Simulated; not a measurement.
# Quasiparticle gap of AsP (honeycomb bilayer)

Aim: the quasiparticle gap of AsP (honeycomb bilayer), starting from PBE.

Method: PBE, then G0W0 on it, plane waves, PAW.

## 1. The structure

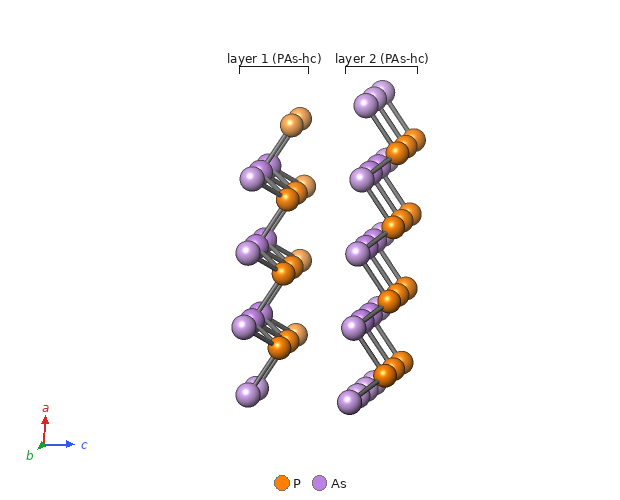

Start, viewed from the side, with the c axis across the page; phosphorus orange, arsenic purple. 3×2×1 cells are drawn. Some periodic images of atoms are drawn too.

The cell holds 4 atoms: 2 P and 2 As. Cell: a = 3.440 Å, b = 3.440 Å, c = 39.100 Å, α = 90.0°, β = 90.0°, γ = 120.0°. Regions: layer 1 (PAs-hc), 2 atoms (1 P and 1 As); layer 2 (PAs-hc), 2 atoms (1 P and 1 As). Vacuum lies along c.

As a file:

```cif
data_structure
_symmetry_space_group_name_H-M 'P 1'
_symmetry_Int_Tables_number 1
_cell_length_a 3.4400
_cell_length_b 3.4400
_cell_length_c 39.1000
_cell_angle_alpha 90.000
_cell_angle_beta 90.000
_cell_angle_gamma 120.000
_cell_volume 400.70
loop_
_atom_site_label
_atom_site_type_symbol
_atom_site_fract_x
_atom_site_fract_y
_atom_site_fract_z
_atom_site_occupancy
P1 P 0.33333 0.66667 0.45780 1
As2 As 0.66667 0.33333 0.42404 1
P3 P 0.00000 0.00000 0.57596 1
As4 As 0.66667 0.33333 0.54220 1
```

The start is a generated structure, not a measured one. At the settings of the band run the largest force is still 0.11 eV/Å. The Coulomb interaction is cut off across the vacuum.

## 2. Relaxing the structure

The structure is relaxed first.

This step: DFT, PBE-D3(BJ), plane waves, PAW; PAW set soft_1.

input.yaml

```yaml
crystal:
  lattice:
    - [3.44, 0.0, 0.0]
    - [-1.72, 2.979127389, 0.0]
    - [0.0, 0.0, 39.1]
  atoms:
    - { symbol: P, position: [0.3333333333, 0.6666666667, 0.4578005116] }
    - { symbol: As, position: [0.6666666667, 0.3333333333, 0.4240409208] }
    - { symbol: P, position: [0.0, 0.0, 0.5759590792] }
    - { symbol: As, position: [0.6666666667, 0.3333333333, 0.5421994884] }
  periodic: [true, true, false]
kpoints:
  mp_grid: { grid: [9, 9, 1] }
hamiltonian:
  xc: pbe
  dispersion: d3bj
  pseudopotentials: { kind: paw, paw: { folder: soft_1 } }
scf:
  occupations: { method: fermi_dirac, width: 0.02 }
relax:
  f_tol: 0.01
  max_steps: 100
  cell: {}
output:
  write_density: true
  write_potential: true
  elf: true
  volumetric_format: npy
```

The run is started by

```console
dft run input.yaml --threads 4 --pin off --max-ram 17510MiB --backend cpu --events-out ev --progress --plain --runs-dir out
```

Numbers of over 12 decimals in the logs are rounded to 6 here.

The program printed:

```text
Engine: dft, aarch64-unknown-linux-gnu
Pseudopotentials: kind: paw
Pseudopotential: P, paw, valence charge 5, recommended cutoff 420 eV (normal), soft_1/P.paw
Pseudopotential: As, paw, valence charge 15, recommended cutoff 420 eV (normal), soft_1/As.paw
Functional definition: PBE
  parameter kappa = 0.804
  parameter beta = 0.066725
  exchange = pbe_x(kappa = kappa, mu = beta*pi^2/3)
  correlation = pbe_c(beta = beta)
Crystal: 4 atoms, lattice volume = 400.705 Å³
Basis set: ecut = 420 eV, 7799 PW (Γ), exchange–correlation on 48×48×540 points (8 copies of the dense FFT grid, shifted against one another)
Bands: 24, of which v1, the nominal top of the filled ones, is band 20 counted from 1 (19 counted from 0)
Symmetry: 6 space group operations
Space group: P3m1 (ITA 156), of the structure as read, at distance tolerance 7.4e-5 Å
k-points: 12 of 81 (time reversal used)
Non-local potential: P, projectors of the file, l = 0: 2, l = 1: 2, l = 2: 1
Non-local potential: As, projectors of the file, l = 0: 2, l = 1: 2, l = 2: 3, l = 3: 1
PAW form: soft (Blöchl's): semilocal exchange-correlation on the pseudo side does not see the compensation charge
PAW one-centre angular grid: P, 110 points (default); XC on 64 Gauss nodes
PAW one-centre angular grid: As, 590 points (default); XC on 64 Gauss nodes
Initial density: superposition of atomic densities (neutral atoms: chi_scale 0, normalization atom)
Initial wavefunctions: pseudopotential atomic-orbital guess
Functional: x = pbe(κ = 0.804, μ = 0.219515), c = pbe(β = 0.066725)
SCF iter   1: F=—  HF=-11224.660366 eV  |F-HF|=—  |Δ(HF+E_count)|=         —  Δρ=1.55e-2  dr2=1.26e0  ethr=3.10e-3  ⟨swp⟩=13.5  Hψ=2078  notcnv=0
preconditioner: auto → Resta (q_TF=auto, 1.858 Å⁻¹)  ε∞=1.9  [insulator: Δε(μ)=1.164 eV  Ē_g=8.587 eV  σ=0.020 eV  W_gap=1.00  n_scr=22 (ndim 8)  ℏωp=8.3 eV  f_vac=0.738  D(μ)=0.00/eV (n_scr^D=0)  ε∞_Penn≈1.9  vacuum switching on, ρ_ref=5.3e-3 e/Å³]
SCF iter   2: F=—  HF=-11224.647112 eV  |F-HF|=—  |Δ(HF+E_count)|=   1.33e-2  Δρ=9.15e-3  dr2=1.75e0  ethr=3.10e-3  ⟨swp⟩=3.8  Hψ=549  notcnv=0
SCF iter   3: F=—  HF=-11224.528965 eV  |F-HF|=—  |Δ(HF+E_count)|=   1.18e-1  Δρ=6.53e-3  dr2=5.15e-1  ethr=3.10e-3  ⟨swp⟩=3.6  Hψ=546  notcnv=0
SCF iter   4: F=—  HF=-11224.480393 eV  |F-HF|=—  |Δ(HF+E_count)|=   4.86e-2  Δρ=3.11e-3  dr2=1.18e-1  ethr=1.29e-3  ⟨swp⟩=2.7  Hψ=514  notcnv=0
SCF iter   5: F=—  HF=-11224.468827 eV  |F-HF|=—  |Δ(HF+E_count)|=   1.16e-2  Δρ=8.43e-4  dr2=1.28e-2  ethr=2.95e-4  ⟨swp⟩=3.4  Hψ=474  notcnv=0  defer=1
SCF iter   6: F=—  HF=-11224.467864 eV  |F-HF|=—  |Δ(HF+E_count)|=   9.63e-4  Δρ=2.66e-4  dr2=1.99e-4  ethr=3.20e-5  ⟨swp⟩=3.0  Hψ=467  notcnv=0
SCF iter   7: F=—  HF=-11224.468059 eV  |F-HF|=—  |Δ(HF+E_count)|=   1.96e-4  Δρ=7.18e-5  dr2=2.44e-5  ethr=4.97e-7  ⟨swp⟩=3.6  Hψ=733  notcnv=0
SCF iter   8: F=—  HF=-11224.468044 eV  |F-HF|=—  |Δ(HF+E_count)|=   1.56e-5  Δρ=1.58e-5  dr2=1.74e-6  ethr=6.10e-8  ⟨swp⟩=2.9  Hψ=552  notcnv=0
SCF iter   9: F=—  HF=-11224.468044 eV  |F-HF|=—  |Δ(HF+E_count)|=   8.60e-8  Δρ=5.50e-6  dr2=1.18e-7  ethr=4.34e-9  ⟨swp⟩=3.0  Hψ=586  notcnv=0
SCF iter  10: F=-11224.468044 eV  HF=-11224.468044 eV  |F-HF|=1.49e-8  |Δ(HF+E_count)|=   1.17e-7  Δρ=1.76e-6  dr2=1.50e-8  ethr=2.50e-10  ⟨swp⟩=14.4  Hψ=2702  notcnv=0
SCF 1 converged in 10 iterations: F = -11224.468044 eV  dr2 = 1.50e-8
  greatest PAW one-centre occupation: 0.999 electrons in one spin orbital (limit 2), on the As atom at site 3 (counted from 0), in its partial waves of l = 2
relax step   1: F+E_penalty+E_count = -11224.46804410 eV  Δ(F+E_penalty+E_count) = +0.000e0 eV  max|allowed force component| = 5.078e-2 eV/Å  Δτ_max = 0.0000 Å  P = -0.553 N/m  Ω = 400.705 Å³  fix = [c, alpha, beta]  reactions: c +0.000 N/m  (10 SCF iters, dr2 threshold 1.00e-7 eV, accepted)
[...]
relax step   2: F+E_penalty+E_count = -11224.48478952 eV  Δ(F+E_penalty+E_count) = -1.675e-2 eV  max|allowed force component| = 1.362e-1 eV/Å  Δτ_max = 0.1918 Å  P = +0.365 N/m  Ω = 397.386 Å³  energy of the carried Pulay correction = +7.517e-5 eV  fix = [c, alpha, beta]  reactions: c +0.000 N/m  (9 SCF iters, dr2 threshold 3.01e-7 eV, accepted)
[...]
relax step   3: F+E_penalty+E_count = -11224.48697927 eV  Δ(F+E_penalty+E_count) = -2.190e-3 eV  max|allowed force component| = 3.259e-2 eV/Å  Δτ_max = 0.0308 Å  P = +0.145 N/m  Ω = 400.077 Å³  energy of the carried Pulay correction = +1.415e-5 eV  fix = [c, alpha, beta]  reactions: c +0.000 N/m  (7 SCF iters, dr2 threshold 4.00e-7 eV, accepted)
[...]
relax step   4: F+E_penalty+E_count = -11224.48706067 eV  Δ(F+E_penalty+E_count) = -8.140e-5 eV  max|allowed force component| = 1.181e-2 eV/Å  Δτ_max = 0.0064 Å  P = +0.046 N/m  Ω = 400.370 Å³  energy of the carried Pulay correction = +7.548e-6 eV  fix = [c, alpha, beta]  reactions: c +0.000 N/m  (6 SCF iters, dr2 threshold 6.64e-8 eV, accepted)
[...]
relax step   5: F+E_penalty+E_count = -11224.48707713 eV  Δ(F+E_penalty+E_count) = -1.647e-5 eV  max|allowed force component| = 4.315e-4 eV/Å  Δτ_max = 0.0034 Å  P = +0.001 N/m  Ω = 400.605 Å³  energy of the carried Pulay correction = +2.237e-6 eV  fix = [c, alpha, beta]  reactions: c +0.000 N/m  (7 SCF iters, dr2 threshold 8.71e-9 eV, accepted)
[...]
relax step   6: F+E_penalty+E_count = -11224.48707667 eV  Δ(F+E_penalty+E_count) = +4.659e-7 eV  max|allowed force component| = 4.293e-4 eV/Å  Δτ_max = 0.0000 Å  P = +0.002 N/m  Ω = 400.605 Å³  fix = [c, alpha, beta]  reactions: c +0.000 N/m  stress off target by 1.55e-3 N/m on what of the cell is left free  SCF on the basis re-selected at this cell (its energy is not comparable with the rows above)  (10 SCF iters)
basis re-selected at this cell: Δ(F+E_penalty+E_count) = +4.659e-7 eV, ΔP = +0.000 N/m vs the last step (what re-selecting the basis moved, of the pressure what is left beyond the Pulay correction that the steps carried, after the strain that the cell walked since its last selection, with what the two solves' SCF thresholds leave and, on support functions, any second-order correction that the steps lacked; it is no m [...]
SCF converged after 10 iterations
Free energy (F): -11224.487077 eV
Harris-Foulkes:  -11224.487077 eV  (|F-HF|=9.46e-11)
Internal energy: -11224.487077 eV  (E = F + TS)
E sigma→0 (E₀):  -11224.487077 eV
Entropy (-TS):   -0.000000 eV (-0.000 meV/atom)
Fermi energy:    -4.623853 eV
--- Per-component energies (eV) ---
  E_band       = -1035.596851
  E_kinetic    = 327.569423
  E_local      = -106543.207039  (includes V_loc(G=0)·N_el)
  E_nonlocal   = -719.839343
  E_hartree    = 53203.410743
  E_xc         = -284.336860
  E_vxc        = -266.397469  (∫ρ·V_xc dr)
  E_paw        = -5143.481748  (= ΣΔE_a)
  E_vpaw       = -240.543996  (= ΣTr[D̂ρ^β])
  E_aug_tail   = -0.000012  (compensation charges beyond the density's cutoff)
  E_ewald      = 47936.524676
  E_disp       = -1.126917  (pairwise vdW)
  E_smearing   = -0.000000  (= −TS)
  E_closure    = 0.000000  (closes the sum)
  Σ components = -11224.487077   (vs F -11224.487077, Δ=0.00e0)
--- Forces (eV/Å), atoms counted from 1 ---
  atom   1  P      0.00000000    -0.00000000     0.00014039
  atom   2  As    -0.00000000     0.00000000     0.00042933
  atom   3  P      0.00000000     0.00000000    -0.00014728
  atom   4  As     0.00000000     0.00000000    -0.00042217
  max |Σ_I F_I| component: 2.69e-7 eV/Å
--- 2D stress c σ (N/m, compression-positive) ---
        0.001551       0.000000      -0.000000
        0.000000       0.001551      -0.000000
       -0.000000      -0.000000       0.000000
  P = ½ c Tr σ = 0.0016 N/m
--- Band table (eV; the first three rows and the last of 12) ---
  k-point 0: bands = [... 16 lower, -6.0333, -5.5807, -5.5807, -5.0130, -3.1681, -2.4724, -2.2731, -2.2731]
  k-point 1: bands = [... 16 lower, -6.7450, -6.4114, -5.9526, -4.9097, -2.9637, -2.4665, -1.8759, -1.6876]
  k-point 2: bands = [... 16 lower, -7.1128, -6.6480, -6.6101, -5.2473, -3.7870, -3.1401, -1.3584, -1.1470]
  k-point 11: bands = [... 16 lower, -8.2914, -8.0010, -7.4349, -7.2213, -4.0539, -3.4309, -1.3514, -0.8711]
  the weakly bound empty levels are not read free of the cell's end (no_gap_told)
--- Relaxed structure (5 steps of the walk, 5 accepted, 1 SCFs on fresh bases) ---
  F+E_penalty+E_count = -11224.48707667 eV   max|allowed force component| = 4.293e-4 eV/Å   (the final SCF, on the basis selected at the relaxed cell)
  cell:  # Å, volume = 400.6054 Å³
    - [3.439574, 0, 0]
    - [-1.719787, 2.978759, 0]
    - [0, 0, 39.1]
  atoms:
    - { symbol: P, position: [0.333333, 0.666667, 0.463104] }
    - { symbol: As, position: [0.666667, 0.333333, 0.429340] }
    - { symbol: P, position: [-2.3129646347434486e-17, -1.8503717076008875e-17, 0.570607] }
    - { symbol: As, position: [0.666667, 0.333333, 0.536950] }
```

Wall time 19 s (4 threads of Arm Neoverse V1, shared host); peak memory 0.67 GiB.

Relaxation path:

```
step  energy less that of the first step (eV)  largest force component (eV/Å)  volume (Å³)
   1                                   0.0000                          0.0508       400.70
   2                                  -0.0167                          0.1362       397.39
   3                                  -0.0189                          0.0326       400.08
   4                                  -0.0190                          0.0118       400.37
   5                                  -0.0190                          0.0004       400.61
  6*                                  -0.0190                          0.0004       400.61
```

Relaxation steps marked * repeat the geometry before them on a plane-wave basis chosen anew for their cell, so energy and pressure can jump there.

The run keeps the 6 symmetry operations that it works with, so distortions that break them were not tested.

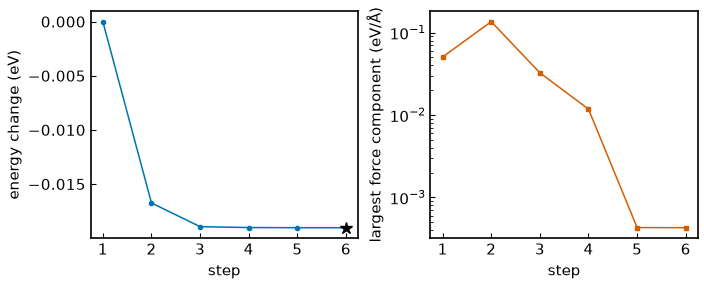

Energy and largest force along the relaxation. Stars mark steps on a basis chosen anew.

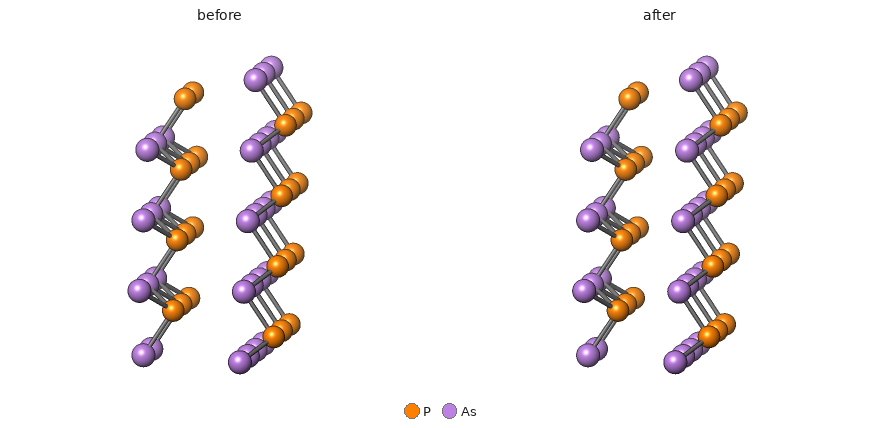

Before and after, at one scale.

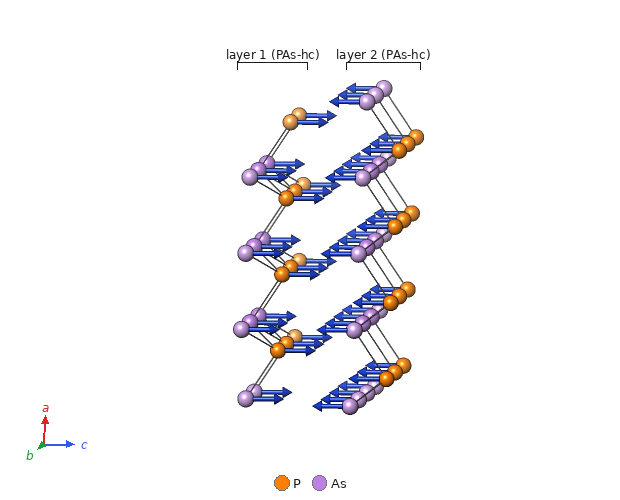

Displacements in the relaxation, exaggerated, measured against the changing cell; the longest in the cell stands for 0.21 Å. 3×2×1 cells are drawn. Some periodic images of atoms are drawn too.

```
cell as run  before  after  change
      a (Å)   3.440  3.440  -0.0 %
      b (Å)   3.440  3.440  -0.0 %
```

The atoms that moved most (Å, along periodic axes as changes of fractional coordinates times the final cell, across vacuum about the mean position):

```
atom     dx     dy      dz  length
  P3  0.000  0.000  -0.209   0.209
  P1  0.000  0.000   0.207   0.207
 As2  0.000  0.000   0.207   0.207
 As4  0.000  0.000  -0.205   0.205
```

Final coordinates:

```xyz
4
Lattice="3.4396 0.0000 0.0000 -1.7198 2.9788 0.0000 0.0000 0.0000 39.1000" Properties=species:S:1:pos:R:3
P     0.0000    1.9858   18.1073
As    1.7198    0.9929   16.7872
P     0.0000    0.0000   22.3107
As    1.7198    0.9929   20.9947
```

## 3. Bands along the symmetry lines

Levels along a band path and on the mesh show where this functional puts the band edges.

This step: DFT, PBE, plane waves, PAW; PAW set soft_1.

The cell differs from the one that the last finished run ended in (c 39.100 → 34.200 Å).

input.yaml

```yaml
crystal:
  lattice:
    - [3.4395743765, 0.0, 0.0]
    - [-1.7197871883, 2.9787587883, 0.0]
    - [0.0, 0.0, 34.2]
  atoms:
    - { symbol: P, position: [0.3333333333, 0.6666666667, 0.4578477812] }
    - { symbol: As, position: [0.6666666667, 0.3333333333, 0.4192466198] }
    - { symbol: P, position: [0.0, 0.0, 0.5807533802] }
    - { symbol: As, position: [0.6666666667, 0.3333333333, 0.5422745579] }
  periodic: [true, true, false]
kpoints:
  mp_grid: { grid: [6, 6, 1] }
  band_path:
    path:
      - [0, 0, 0]
      - [0.5, 0, 0]
      - [0.3333333333333, 0.3333333333333, 0]
      - [0, 0, 0]
    npoints: 10
hamiltonian:
  xc: pbe
  pseudopotentials: { kind: paw, paw: { folder: soft_1 } }
scf:
  occupations: { method: fermi_dirac, width: 0.02 }
  n_extra_bands: 5
output:
  eigenvalues: true
  forces: true
  stress: true
  write_density: true
  write_potential: true
  elf: true
  volumetric_format: npy
```

The program printed:

```text
[...]
Crystal: 4 atoms, lattice volume = 350.402 Å³
Basis set: ecut = 420 eV, 6823 PW (Γ), exchange–correlation on 48×48×480 points (8 copies of the dense FFT grid, shifted against one another)
Bands: 25, of which v1, the nominal top of the filled ones, is band 20 counted from 1 (19 counted from 0)
Symmetry: 6 space group operations
[...]
k-points: 7 of 36 (time reversal used)
[...]
SCF iter   1: F=—  HF=-11223.512535 eV  |F-HF|=—  |Δ(HF+E_count)|=         —  Δρ=1.66e-2  dr2=1.37e0  ethr=3.10e-3  ⟨swp⟩=14.4  Hψ=1305  notcnv=0
[...]
SCF iter  10: F=-11223.317870 eV  HF=-11223.317870 eV  |F-HF|=1.41e-8  |Δ(HF+E_count)|=   1.63e-8  Δρ=2.40e-6  dr2=2.36e-8  ethr=2.50e-10  ⟨swp⟩=21.4  Hψ=1914  notcnv=0
SCF 1 converged in 10 iterations: F = -11223.317870 eV  dr2 = 2.36e-8
[...]
NSCF: frozen V_eff on 31 k-points
WARN: The input density's exchange-correlation potential varies sharply where the density is thin. Do not read a vacuum level from v_tot or v_xc, or from such a field of the output density. On a cell that repeats whose density bears no net charge and no dipole along the vacuum's axis use v_es (v_loc + v_h of the components); under efield.dipole_correction with no amplitude use v_es + v_field, which holds any external [...]
SCF converged after 10 iterations
Free energy (F): -11223.317870 eV
[...]
Internal energy: -11223.317870 eV  (E = F + TS)
E sigma→0 (E₀):  -11223.317870 eV
Entropy (-TS):   -0.000000 eV (-0.000 meV/atom)
Fermi energy:    -4.657187 eV
[...]
--- Forces (eV/Å), atoms counted from 1 ---
  atom   1  P      0.00000000     0.00000000    -0.09970686
  atom   2  As    -0.00000000    -0.00000000    -0.06599681
  atom   3  P     -0.00000000    -0.00000000     0.05726616
  atom   4  As     0.00000000     0.00000000     0.10845130
  max |Σ_I F_I| component: 1.38e-5 eV/Å
--- 2D stress c σ (N/m, compression-positive) ---
        2.077110       0.000000       0.000000
        0.000000       2.077110       0.000000
        0.000000       0.000000       0.000000
  P = ½ c Tr σ = 2.0771 N/m
--- Band table (eV; the first three rows and the last of 7) ---
  k-point 0: bands = [... 16 lower, -6.0249, -5.5681, -5.5681, -5.0048, -3.1606, -2.4621 (-2.4621°), -2.2662, -2.2662, ... 1 higher]
  k-point 1: bands = [... 16 lower, -6.7504, -6.7285, -6.2840, -4.9849, -3.3659, -2.8278, -1.5628 (-1.5628°), -1.1327, ... 1 higher]
  k-point 2: bands = [... 16 lower, -7.6910, -7.2198, -6.7191, -6.0381, -4.3307, -3.3407, -1.9452, -1.2739, ... 1 higher]
  k-point 6: bands = [... 16 lower, -8.2840, -7.9944, -7.4240, -7.2123, -4.0476, -3.4212, -1.3440, -0.8656, ... 1 higher]
  ° read free of the cell's end (the report's vacuum.weakly_bound_levels)
```

Elapsed: 4.8 s, on 4 threads; peak memory 0.6 GiB; 18 s of CPU time.

Reading the cycles: dr2 is the Hartree energy of the density residual (eV), the measure of convergence; HF is the Harris–Foulkes estimate of the energy, which meets the free energy F at convergence.

Numbers from this step:

- filled bands: 20
- gap: 0.5464 eV
- valence top at: k = (0.067, 0.067, 0.000)
- conduction bottom at: k = (0.350, 0.000, 0.000)
- least direct gap: 1.459 eV
- cell height: 34.2 Å
- thickness between outer atoms: 5.524 Å
- ionisation potential (top face): 5.372 eV
- electron affinity (top face): 4.825 eV

Over mesh and path the gap is 0.546 eV, from k = (0.067, 0.067, 0.000) to k = (0.350, 0.000, 0.000). The least direct gap found is 1.459 eV, at k = (0.250, 0.000, 0.000). The program's warnings for this run: xc potential rough in thin density.

The electronic bands at the labelled points (eV, zero at the top of the highest nominally filled band):

```
point  band 17  band 18  band 19  band 20  band 21  band 22  band 23  band 24
    Γ    -1.13    -0.68    -0.68    -0.11     1.73     2.43     2.63     2.63
    M    -3.16    -2.70    -2.68    -1.99     0.86     1.26     2.40     2.91
    K    -3.39    -3.10    -2.53    -2.32     0.84     1.47     3.55     4.03
    Γ    -1.13    -0.68    -0.68    -0.11     1.73     2.43     2.63     2.63
```

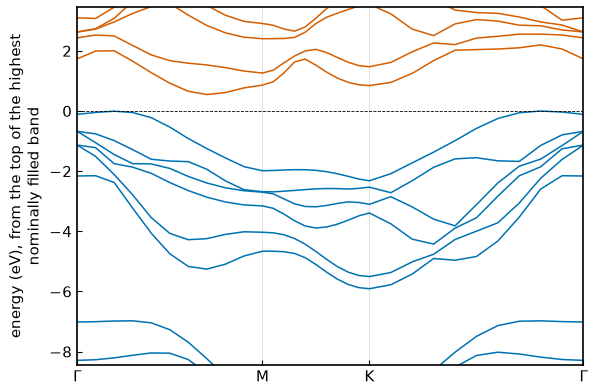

Electronic bands along the path; lines of filled and empty bands in two colours.

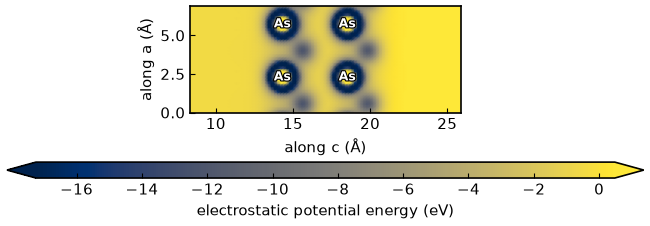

Electrostatic potential energy in the ca plane at fractional y = 0.333, with atoms of As within 0.2 Å of it. With pseudopotentials it is smooth inside the atoms' cores, unlike the true potential. The far vacuum is left out of the map.

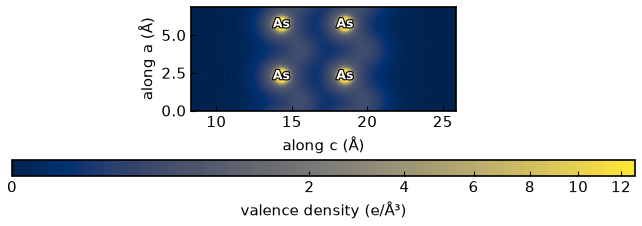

Valence density in the ca plane at fractional y = 0.333, with atoms of As within 0.2 Å of it. It is the smooth field of the valence electrons, not physical close to the nuclei. The colour scale is stretched toward low values. The far vacuum is left out of the map.

(Continued in part 2 of 2.)

[Paths, hosts, dates, memory and timing lines, banners, echoed tables and standing remarks are left out of the program output.]

[Logs are printed without paths, hosts, clocks, repeated set-up lines and the standing remarks that a program may print on its own settings, such as how far it seeks lower states.]

[Runs of the session that timed out or met a known fault of the program may be left out.]

[Cells called generated may have been cut or substituted from an entry of the Crystallography Open Database or the Materials Project.]

[Hosts, paths, dates, database ids (printed as entryN), source tags and the programs' standing remarks are cut or masked in the printed files.]
